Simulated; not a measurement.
# Run report: TaBO (charge −1), geometry relaxation

TaBO, charge −1, multiplicity 4, computed with UKS PBE-D4/def2-SVPD.

The geometry comes from this level: GFN2-xTB. Figures and captions count atoms from 1; the log counts them from 0 in places.

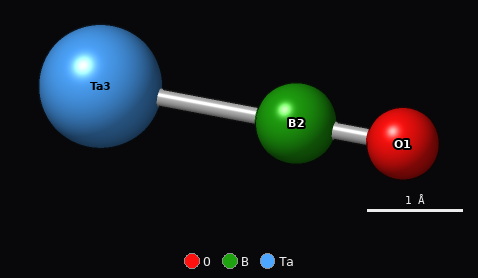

**Figure 1.** The structure as given in the input (ball-and-stick view, seen at a tilt; atoms are numbered from 1 in the order of the input). Sticks mark near contacts. Bond lengths as drawn: B–O 1.18 Å and B–Ta 2.17 Å.

**The input**
```yaml
crystal:
  periodic: [false, false, false]
  atoms:
    - { symbol: O, position_ang: [0.0, 0.0, -1.51239] }
    - { symbol: B, position_ang: [0.0, 0.0, -0.32805] }
    - { symbol: Ta, position_ang: [0.0, 0.0, 1.84044] }
magnetization:
  spin_polarized: true
  initial_magnetization: 3
total_charge: -1
basis:
  gaussian: { orbitals: def2-SVPD }
hamiltonian:
  xc: pbe
  dispersion: d4
relax:
  f_tol: 0.03
  max_steps: 200
```

Command:
```bash
dft run input.yaml --threads 4 --pin off --max-ram 10240MiB --backend cpu --events-out ev --progress --plain --runs-dir out
```

**The program's output**
```
The last accepted step is kept in [file] (removed where the run ends without a failure and the disk answers)
Engine: dft, x86_64-unknown-linux-gnu
Functional definition: PBE
  parameter kappa = 0.804
  parameter beta = 0.06672455060314922
  exchange = pbe_x(kappa = kappa, mu = beta*pi^2/3)
  correlation = pbe_c(beta = beta)
660 factors; their error is unknown
mean field evaluation 1: about -4267.6128 eV, gradient 1.2e1 eV
mean field evaluation 2: about -4264.8159 eV, gradient 2.4e1 eV
mean field evaluation 4: about -4268.5789 eV, gradient 2.8e0 eV
mean field evaluation 8: about -4268.6252 eV, gradient 7.1e-2 eV
mean field evaluation 16: about -4268.5893 eV, gradient 1.6e-4 eV
mean field evaluation 32: about -4267.2911 eV, gradient 3.0e-2 eV
mean field evaluation 64: about -4268.0888 eV, gradient 5.7e-1 eV
mean field evaluation 96: about -4265.8881 eV, gradient 9.0e0 eV
mean field evaluation 128: about -4266.8989 eV, gradient 2.8e0 eV
mean field evaluation 160: about -4267.5479 eV, gradient 2.2e0 eV
mean field -4268.58933936 eV, -156.8677648676 hartree, gradient 7.0e-6 eV, S^2 3.780335; 14 other end points of the search recorded, 0 dependent functions left out
the calculation of the forces begins
reference -4268.58937188 eV, -156.8677660629 hartree; 15, 12 occupied and 63, 66 virtual orbitals, 660 factors
relax step   1: F+E_penalty+E_count = -4268.67479724 eV  Δ(F+E_penalty+E_count) = +0.000e0 eV  max|allowed force component| = 5.697e0 eV/Å  Δτ_max = 0.0000 Å  (548 SCF iters, accepted)
these checks for a lower state are left out or cut short: starts, cluster_reference, orbital_swaps, neighbouring_geometries, increment
660 factors; their error is unknown
mean field evaluation 192: about -4268.7880 eV, gradient 2.3e-5 eV
mean field -4268.78798958 eV, -156.8750651287 hartree, gradient 4.8e-6 eV, S^2 3.781953; 0 other end points of the search recorded, 0 dependent functions left out
the calculation of the forces begins
reference -4268.78802212 eV, -156.8750663244 hartree; 15, 12 occupied and 63, 66 virtual orbitals, 660 factors
relax step   2: F+E_penalty+E_count = -4268.87298937 eV  Δ(F+E_penalty+E_count) = -1.982e-1 eV  max|allowed force component| = 1.000e0 eV/Å  Δτ_max = 0.0776 Å  (69 SCF iters, accepted)
these checks for a lower state are left out or cut short: starts, cluster_reference, orbital_swaps, neighbouring_geometries, increment
660 factors; their error is unknown
mean field -4268.79465914 eV, -156.8753102304 hartree, gradient 4.6e-6 eV, S^2 3.781835; 0 other end points of the search recorded, 0 dependent functions left out
the calculation of the forces begins
reference -4268.79469150 eV, -156.8753114197 hartree; 15, 12 occupied and 63, 66 virtual orbitals, 660 factors
relax step   3: F+E_penalty+E_count = -4268.87949067 eV  Δ(F+E_penalty+E_count) = -6.501e-3 eV  max|allowed force component| = 1.977e-1 eV/Å  Δτ_max = 0.0085 Å  (59 SCF iters, accepted)
these checks for a lower state are left out or cut short: starts, cluster_reference, orbital_swaps, neighbouring_geometries, increment
660 factors; their error is unknown
mean field evaluation 224: about -4268.7950 eV, gradient 8.1e-6 eV
mean field -4268.79497160 eV, -156.8753217130 hartree, gradient 8.1e-6 eV, S^2 3.781802; 0 other end points of the search recorded, 0 dependent functions left out
the calculation of the forces begins
reference -4268.79500391 eV, -156.8753229007 hartree; 15, 12 occupied and 63, 66 virtual orbitals, 660 factors
relax step   4: F+E_penalty+E_count = -4268.87976628 eV  Δ(F+E_penalty+E_count) = -2.756e-4 eV  max|allowed force component| = 4.947e-3 eV/Å  Δτ_max = 0.0021 Å  (59 SCF iters, accepted)
660 factors; their error is unknown
mean field evaluation 256: about -4266.7875 eV, gradient 8.0e0 eV
mean field evaluation 288: about -4267.5937 eV, gradient 4.1e-2 eV
mean field evaluation 320: about -4267.1306 eV, gradient 6.0e0 eV
mean field evaluation 352: about -4268.7021 eV, gradient 9.1e-1 eV
mean field evaluation 384: about -4267.6966 eV, gradient 7.7e-2 eV
```

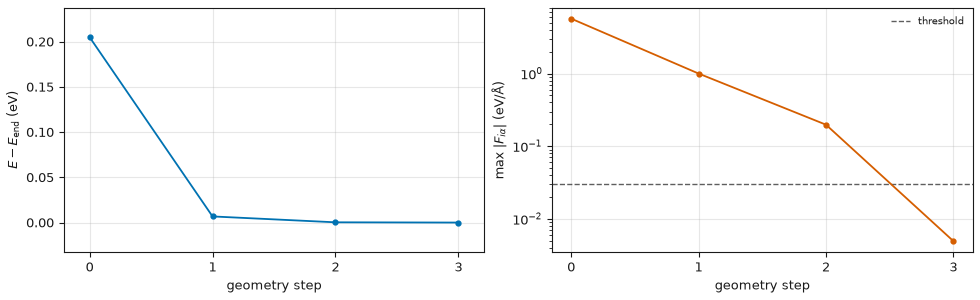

**Figure 2.** Progress of the relaxation, step by step (the first geometry is step 0 here and step 1 in the log).

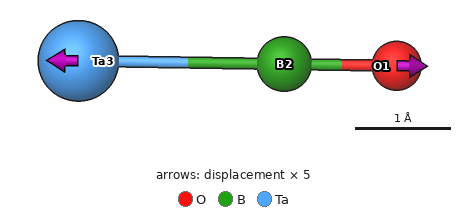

**Figure 3.** The starting structure with the displacements as pink arrows, magnified 5 times (ball-and-stick view, seen at a tilt). The two geometries are laid on each other by the best rigid fit. The energy falls by 0.205 eV in 3 geometry steps. Largest force component: 5.7 eV/Å at the start, 0.0049 eV/Å at the end. The largest move after the best rigid fit is that of Ta3, 0.069 Å. Largest moves by element: Ta 0.069 Å, O 0.067 Å, B 0.002 Å. Among the contacts that change: B2–Ta3 2.168 → 2.240 Å, O1–B2 1.184 → 1.250 Å. (Atoms are counted from 1 in the order of the input.)

```
mean field -4268.79497160 eV, -156.8753217130 hartree, gradient 8.1e-6 eV, S^2 3.781802; 14 other end points of the search recorded, 0 dependent functions left out
the calculation of the forces begins
reference -4268.79500391 eV, -156.8753229007 hartree; 15, 12 occupied and 63, 66 virtual orbitals, 660 factors
Total energy: -4268.87979860 eV, -156.8784390480 hartree
Atom 0 at    -0.000000    -0.000000    -1.579728 Å, force     0.000000     0.000000    -0.004947 eV/Å
Atom 1 at     0.000000     0.000000    -0.329916 Å, force    -0.000000    -0.000000     0.004831 eV/Å
Atom 2 at    -0.000000    -0.000000     1.909643 Å, force    -0.000000     0.000000     0.000116 eV/Å
Dipole moment:    -0.000000     0.000000     0.968252 e Å
```

**Trajectory as extended XYZ (Å, eV, eV/Å), 4 frames, from step=1 to step=4**
```
3
Properties=species:S:1:pos:R:3:forces:R:3 step=1 energy=-4268.67480
O     0.0000    0.0000   -1.5124    0.0000   0.0000  -5.6970
B     0.0000    0.0000   -0.3281    0.0000   0.0000   4.7789
Ta    0.0000    0.0000    1.8404    0.0000   0.0000   0.9181
3
Properties=species:S:1:pos:R:3:forces:R:3 step=2 energy=-4268.87299
O     0.0000    0.0000   -1.5776    0.0000   0.0000  -0.8647
B     0.0000    0.0000   -0.3405    0.0000   0.0000   1.0000
Ta    0.0000    0.0000    1.9181    0.0000   0.0000  -0.1353
3
Properties=species:S:1:pos:R:3:forces:R:3 step=3 energy=-4268.87949
O     0.0000    0.0000   -1.5794    0.0000   0.0000  -0.1687
B     0.0000    0.0000   -0.3321    0.0000   0.0000   0.1977
Ta    0.0000    0.0000    1.9114    0.0000   0.0000  -0.0291
3
Properties=species:S:1:pos:R:3:forces:R:3 step=4 energy=-4268.87977
O     0.0000    0.0000   -1.5797    0.0000   0.0000  -0.0049
B     0.0000    0.0000   -0.3299    0.0000   0.0000   0.0048
Ta    0.0000    0.0000    1.9096    0.0000   0.0000   0.0001
```

**Key numbers**

| quantity | value |
| --- | --- |
| outcome | converged |
| total energy | −4268.8798 eV |
| mean-field energy | −4268.7950 eV |
| ⟨S²⟩ | 3.782 |
| SCF solution under orbital rotations | stable |
| largest force (length of the vector) at the end | 0.005 eV/Å |
| hardware | 4 threads of AMD EPYC (Zen 4), 64 GiB of memory available, shared host |
| wall time | 14 s (CPU time 51 s) |
| peak memory | 0.2 GiB |
